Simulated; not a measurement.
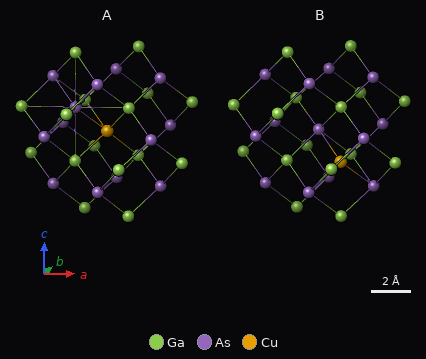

Two geometries of a defect cell of composition Ga₃₂As₃₂Cu, drawn at one scale. One is the start of a relaxation, the other its converged end. Style: ball-and-stick. Shown: the atoms within 5.0 Å of the atom that moves most (axes of the cell of the calculation (origin shifted)), slightly off an axis.

Computed with an electronic-structure code, DFT, PBEsol, PAW, plane waves. Settings: plane-wave cutoff 420 eV; k-point mesh 1 × 1 × 1; mesh shifted by (0.25, 0.25, 0.25); collinear spin; atoms relaxed in a fixed cell; force threshold 0.03 eV/Å; at most 80 steps.

### Which of the two is the end point?

Structure B is the relaxed one. After 21 geometry steps the energy has fallen by 4.273 eV per cell of the calculation. Largest force component: 2.9 eV/Å at the start, 0.011 eV/Å at the end. The atom that moves furthest is the Cu atom (2.40 Å along [1 −1 −1]). Largest moves by element: Cu 2.40 Å, As 2.37 Å, Ga 0.15 Å. The lattice vectors keep their values. Among the contacts that change: Cu–Ga 2.454 → 4.984 Å, As–Ga 4.876 → 2.478 Å, As–Ga 2.842 → 4.717 Å, As–Ga 2.833 → 4.671 Å. New bonds form, among them: As–Cu (3.97 → 2.52 Å), As–Cu (3.98 → 2.51 Å), As–Cu (4.00 → 2.49 Å), As–Ga (4.88 → 2.48 Å). Bonds break, among them: As–Ga (2.83 → 4.67 Å), As–Ga (2.84 → 4.72 Å), As–Ga (2.87 → 4.66 Å), Cu–Ga (2.45 → 4.98 Å). Among the angles between lasting bonds that change: As–Ga–As 55.3° → 108.9°, Ga–As–Ga 90.1° → 110.5°, Ga–As–Ga 90.0° → 109.7°.

The PBEsol relaxation behind this (65 atoms in its input) took 27 s of wall time on one NVIDIA GB200 GPU, with 8 threads of Arm Neoverse V2. The command was `dft run in.yaml --threads 8 --pin off --max-ram 118750MiB --runs-dir r --events-out ev --progress --plain --backend cuda --devices 0, --max-vram 170GiB`. The host was shared, so the time is rough. The program was a development build.
